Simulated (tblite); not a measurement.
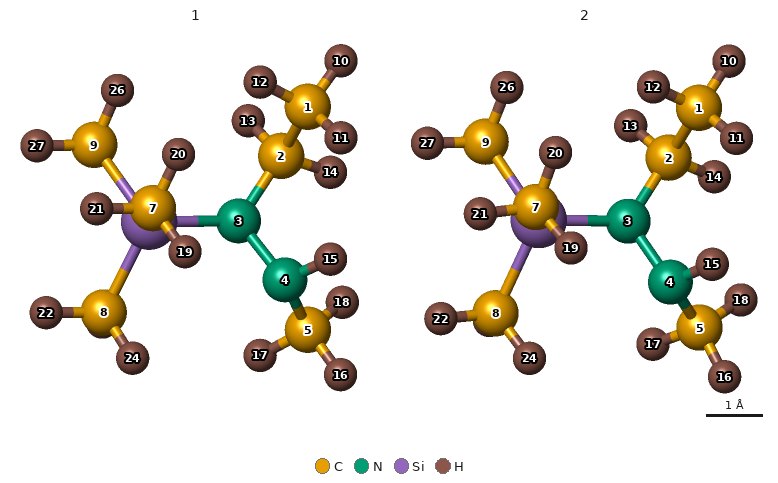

Two geometries of C6H18N2Si, drawn at one scale. One is the start of a relaxation, the other its converged end. The picture is a ball-and-stick view, seen at a tilt.

All numbers below come from GFN2-xTB geometry optimisation, gas phase in tblite. 

Q: Which of the two is the end point?

A: Structure 2 is the relaxed one. After 93 geometry steps the energy has fallen by 20.4 kJ/mol. The largest moves after the best rigid fit, 0.27 Å, are those of H atoms. By element the largest moves are H 0.27 Å, C 0.14 Å, N 0.08 Å, Si 0.06 Å. Among the contacts that change: N–N 1.461 → 1.413 Å, C–Si 1.873 → 1.906 Å, C–H 1.114 → 1.090 Å, C–H 1.089 → 1.099 Å. Bond angles that change, for instance: C–N–N 112.5° → 117.1°, N–C–H 111.7° → 107.7°, H–C–H 104.4° → 107.9°.

Run time: the GFN2-xTB geometry optimisation behind this (27 atoms in its input) took 0.79 s of wall time on one thread of Intel Xeon 6975P-C, with a peak memory of 0.19 GiB. The host was shared, so the time is rough.
